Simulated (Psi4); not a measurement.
# Single-point calculation of SiF₃ (part 1 of 2)

- system: SiF₃, multiplicity 2, SMILES F[Si](F)F
- method: TPSSh/cc-pVTZ, UKS (Psi4 1.11)

The geometry comes from this level: GFN2-xTB.

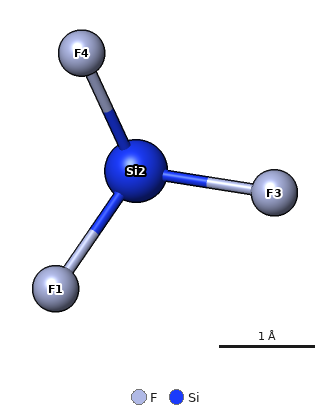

**Figure 1.** The structure as given in the input (ball-and-stick view, seen on its broad side; atoms are numbered from 1 in the order of the input).

Input (f3si.dat):
```
memory 1.6 GB

molecule m {
  0 2
  F      0.787890    -0.508980     1.119030
  Si    -0.325240     0.244050     0.268860
  F     -0.962750    -0.889100    -0.646850
  F      0.500100     1.154030    -0.741040
  units angstrom
  symmetry c1
}

set {
  basis       cc-pVTZ
  reference   uks
  scf_type    df
  basis_guess true
}

e, wfn = energy('tpssh', return_wfn=True)
print_variables()
```

Run on 1 thread of Intel Xeon (Granite Rapids), 16 GiB of memory available, shared host.

Run as:
```bash
psi4 f3si.dat f3si.out -n 1
```

Log:
```
Psi4 1.11 release

  //>>>>>>>>>>>>>>>>>>>>>>>>>>>>>>>>>>>//
  //      Guess SCF, pcseg-0 Basis     //
  //<<<<<<<<<<<<<<<<<<<<<<<<<<<<<<<<<<<//

   => Loading Basis Set <=

    Name: PCSEG-0
    Role: ORBITAL
    Keyword: BASIS

         ---------------------------------------------------------
                           SCF Castup computation
         ---------------------------------------------------------
                                   SCF
                              UKS Reference
                        1 Threads,   1525 MiB Core
         ---------------------------------------------------------

  ==> Geometry <==

    Molecular point group: c1
    Full point group: C1

    Geometry (in Angstrom), charge = 0, multiplicity = 2:

       Center              X                  Y                   Z               Mass
    ------------   -----------------  -----------------  -----------------  -----------------
         F            0.822256264968    -0.534767378445     1.090621089659    18.998403162730
         SI          -0.290873735032     0.218262621555     0.240451089659    27.976926534650
         F           -0.928383735032    -0.914887378445    -0.675258910341    18.998403162730
         F            0.534466264968     1.128242621555    -0.769448910341    18.998403162730

  Running in c1 symmetry.

  Rotational constants: A =      0.24846  B =      0.24765  C =      0.14041 [cm^-1]
  Rotational constants: A =   7448.64041  B =   7424.37829  C =   4209.25328 [MHz]
  Nuclear repulsion =  176.933542927181890

  Charge       = 0
  Multiplicity = 2
  Electrons    = 41
  Nalpha       = 21
  Nbeta        = 20

  ==> Algorithm <==

  SCF Algorithm Type is DF.
  DIIS enabled.
  MOM disabled.
  Fractional occupation disabled.
  Guess Type is SAD.
  Energy threshold   = 1.00e-06
  Density threshold  = 1.00e-06
  Integral threshold = 1.00e-12

  ==> Primary Basis <==

  Basis Set: PCSEG-0
    Blend: PCSEG-0
    Number of shells: 22
    Number of basis functions: 40
    Number of Cartesian functions: 40
    Spherical Harmonics?: true
    Max angular momentum: 1

  ==> DFT Potential <==

   => LibXC <=

    Version 7.1.2

   => Composite Functional: TPSSH <=

    TPSSh Hyb-GGA Exchange-Correlation Functional

    Deriv               =              1
    GGA                 =           TRUE
    Meta                =           TRUE

    Exchange Hybrid     =           TRUE
    MP2 Hybrid          =          FALSE

   => Exchange Functionals <=

    0.9000   Tao, Perdew, Staroverov & Scuseria

   => Exact (HF) Exchange <=

    0.1000               HF

   => Correlation Functionals <=

    1.0000   Tao, Perdew, Staroverov & Scuseria

   => LibXC Density Thresholds  <==

    XC_HYB_MGGA_XC_TPSSH:  1.00E-15

   => Molecular Quadrature <=

    Radial Scheme          =       TREUTLER
    Pruning Scheme         =           NONE
    Nuclear Scheme         =       TREUTLER

    Blocking Scheme        =         OCTREE
    BS radius alpha        =              1
    Pruning alpha          =              1
    Radial Points          =             75
    Spherical Points       =            302
    Total Points           =          87083
    Total Blocks           =            708
    Max Points             =            256
    Max Functions          =             38
    Weights Tolerance      =       1.00E-15

   => Loading Basis Set <=

    Name: (PCSEG-0 AUX)
    Role: JKFIT
    Keyword: DF_BASIS_SCF

  ==> Integral Setup <==

  DFHelper Memory: AOs need 0.005 GiB; user supplied 0.928 GiB.
  SCF_SUBTYPE=INCORE selected. In-core MEM_DF algorithm will be used.
  Using in-core AOs.

  ==> MemDFJK: Density-Fitted J/K Matrices <==

    J tasked:                   Yes
    K tasked:                   Yes
    wK tasked:                   No
    Memory [MiB]:               950
    Algorithm:                 Core
    Schwarz Cutoff:           1E-12
    Mask sparsity (%):       3.0000
    Fitting Condition:        1E-10

   => Auxiliary Basis Set <=

  Basis Set: (PCSEG-0 AUX)
    Blend: DEF2-UNIVERSAL-JKFIT
    Number of shells: 113
    Number of basis functions: 359
    Number of Cartesian functions: 434
    Spherical Harmonics?: true
    Max angular momentum: 4

  Cached 100.0% of DFT collocation blocks in 0.189 [GiB].

  Minimum eigenvalue in the overlap matrix is 5.9545075113E-02.
  Reciprocal condition number of the overlap matrix is 1.9229151843E-02.
    Using symmetric orthogonalization.

  ==> Pre-Iterations <==

  SCF Guess: Superposition of Atomic Densities via on-the-fly atomic UHF (no occupation information).

   -------------------------
    Irrep   Nso     Nmo
   -------------------------
     A         40      40
   -------------------------
    Total      40      40
   -------------------------

  ==> Iterations <==

                           Total Energy        Delta E     RMS |[F,P]|

   @DF-UKS iter SAD:  -587.52644033306512   -5.87526e+02   0.00000e+00
   @DF-UKS iter   1:  -587.77492880394220   -2.48488e-01   1.50130e-02 DIIS/ADIIS
   @DF-UKS iter   2:  -587.61572340308123    1.59205e-01   2.30913e-02 DIIS/ADIIS
   @DF-UKS iter   3:  -587.88246212023330   -2.66739e-01   7.23642e-04 DIIS/ADIIS
   @DF-UKS iter   4:  -587.88268930326581   -2.27183e-04   1.17483e-04 DIIS/ADIIS
   @DF-UKS iter   5:  -587.88270085329668   -1.15500e-05   1.21453e-05 DIIS
   @DF-UKS iter   6:  -587.88270085501972   -1.72304e-09   1.42243e-05 DIIS
   @DF-UKS iter   7:  -587.88270095528787   -1.00268e-07   1.19380e-06 DIIS
   @DF-UKS iter   8:  -587.88270095630810   -1.02023e-09   7.66001e-08 DIIS
  Energy and wave function converged.

  ==> Post-Iterations <==

   Electrons on quadrature grid:
      Nalpha   =   20.9999884572 ; deviation = -1.154e-05
      Nbeta    =   19.9999884270 ; deviation = -1.157e-05
      Ntotal   =   40.9999768842 ; deviation = -2.312e-05

   @Spin Contamination Metric:   9.423728292E-04
   @S^2 Expected:                7.500000000E-01
   @S^2 Observed:                7.509423728E-01
   @S   Expected:                5.000000000E-01
   @S   Observed:                5.000000000E-01

    Orbital Energies [Eh]
    ---------------------

    Alpha Occupied:

       1A    -66.108598     2A    -24.631857     3A    -24.631549
       4A    -24.631400     5A     -5.297132     6A     -3.728648
       7A     -3.728120     8A     -3.728118     9A     -1.217935
      10A     -1.184188    11A     -1.183929    12A     -0.565883
      13A     -0.490185    14A     -0.490023    15A     -0.473195
      16A     -0.427621    17A     -0.427560    18A     -0.409127
      19A     -0.408885    20A     -0.393690    21A     -0.278184

    Alpha Virtual:

      22A      0.033035    23A      0.033591    24A      0.102371
      25A      0.208978    26A      0.566218    27A      0.591506
      28A      0.591723    29A      1.328953    30A      1.329202
      31A      1.523284    32A      1.668052    33A      1.668756
      34A      1.778986    35A      1.834997    36A      1.862625
      37A      1.863360    38A      1.926039    39A      1.926079
      40A      2.308739

    Beta Occupied:

       1A    -66.104440     2A    -24.628490     3A    -24.628186
       4A    -24.628040     5A     -5.292303     6A     -3.724632
       7A     -3.724631     8A     -3.719718     9A     -1.210827
      10A     -1.176959    11A     -1.176708    12A     -0.551207
      13A     -0.480463    14A     -0.480309    15A     -0.453500
      16A     -0.421290    17A     -0.421230    18A     -0.403572
      19A     -0.403331    20A     -0.391996

    Beta Virtual:

      21A     -0.177849    22A      0.065117    23A      0.065647
      24A      0.110103    25A      0.230435    26A      0.591709
      27A      0.608386    28A      0.608585    29A      1.335395
      30A      1.335630    31A      1.528522    32A      1.674121
      33A      1.674835    34A      1.781134    35A      1.848411
      36A      1.865853    37A      1.866596    38A      1.941485
      39A      1.941501    40A      2.314414

    Final Occupation by Irrep:
              A
    DOCC [    20 ]
    SOCC [     1 ]
    NA   [    21 ]
    NB   [    20 ]

  @DF-UKS Final Energy:  -587.88270095630810

   => Energetics <=

    Nuclear Repulsion Energy =            176.9335429271818896
    One-Electron Energy =               -1168.9480254360466915
    Two-Electron Energy =                 451.4068890751235585
    DFT Exchange-Correlation Energy =     -47.2751075225668771
    Empirical Dispersion Energy =           0.0000000000000000
    VV10 Nonlocal Energy =                  0.0000000000000000
    Total Energy =                       -587.8827009563080992

  UHF NO Occupations:
  HONO-2 :   19  A 1.9999025
  HONO-1 :   20  A 1.9997702
  HONO-0 :   21  A 1.0000000
  LUNO+0 :   22  A 0.0002298
  LUNO+1 :   23  A 0.0000975
  LUNO+2 :   24  A 0.0000969
  LUNO+3 :   25  A 0.0000200

Computation Completed

  //>>>>>>>>>>>>>>>>>>>>>>>>>>>>>>>>>>>//
  //               TPSSH               //
  //<<<<<<<<<<<<<<<<<<<<<<<<<<<<<<<<<<<//

   => Loading Basis Set <=

    Name: CC-PVTZ
    Role: ORBITAL
    Keyword: BASIS

         ---------------------------------------------------------
                                   SCF
                              UKS Reference
                        1 Threads,   1525 MiB Core
         ---------------------------------------------------------

  ==> Geometry <==

    Molecular point group: c1
    Full point group: C1

    Geometry (in Angstrom), charge = 0, multiplicity = 2:

       Center              X                  Y                   Z               Mass
    ------------   -----------------  -----------------  -----------------  -----------------
         F            0.822256264968    -0.534767378445     1.090621089659    18.998403162730
         SI          -0.290873735032     0.218262621555     0.240451089659    27.976926534650
         F           -0.928383735032    -0.914887378445    -0.675258910341    18.998403162730
         F            0.534466264968     1.128242621555    -0.769448910341    18.998403162730

  Running in c1 symmetry.

  Rotational constants: A =      0.24846  B =      0.24765  C =      0.14041 [cm^-1]
  Rotational constants: A =   7448.64041  B =   7424.37829  C =   4209.25328 [MHz]
  Nuclear repulsion =  176.933542927181890

  Charge       = 0
  Multiplicity = 2
  Electrons    = 41
  Nalpha       = 21
  Nbeta        = 20

  ==> Algorithm <==

  SCF Algorithm Type is DF.
  DIIS enabled.
  MOM disabled.
  Fractional occupation disabled.
  Guess Type is SAD.
  Energy threshold   = 1.00e-06
  Density threshold  = 1.00e-06
  Integral threshold = 1.00e-12

  ==> Primary Basis <==

  Basis Set: CC-PVTZ
    Blend: CC-PVTZ
    Number of shells: 42
    Number of basis functions: 124
    Number of Cartesian functions: 144
    Spherical Harmonics?: true
    Max angular momentum: 3

  ==> DFT Potential <==

   => LibXC <=

    Version 7.1.2

   => Composite Functional: TPSSH <=

    TPSSh Hyb-GGA Exchange-Correlation Functional

    Deriv               =              1
    GGA                 =           TRUE
    Meta                =           TRUE

    Exchange Hybrid     =           TRUE
    MP2 Hybrid          =          FALSE

   => Exchange Functionals <=

    0.9000   Tao, Perdew, Staroverov & Scuseria

   => Exact (HF) Exchange <=

    0.1000               HF

   => Correlation Functionals <=

    1.0000   Tao, Perdew, Staroverov & Scuseria

   => LibXC Density Thresholds  <==

    XC_HYB_MGGA_XC_TPSSH:  1.00E-15

   => Molecular Quadrature <=

    Radial Scheme          =       TREUTLER
    Pruning Scheme         =           NONE
    Nuclear Scheme         =       TREUTLER
```

Cost: the Psi4 run behind this (4 atoms in its input) took 12 s (wall time) on one thread of Intel Xeon 6975P-C (Granite Rapids). The machine was shared with other jobs.
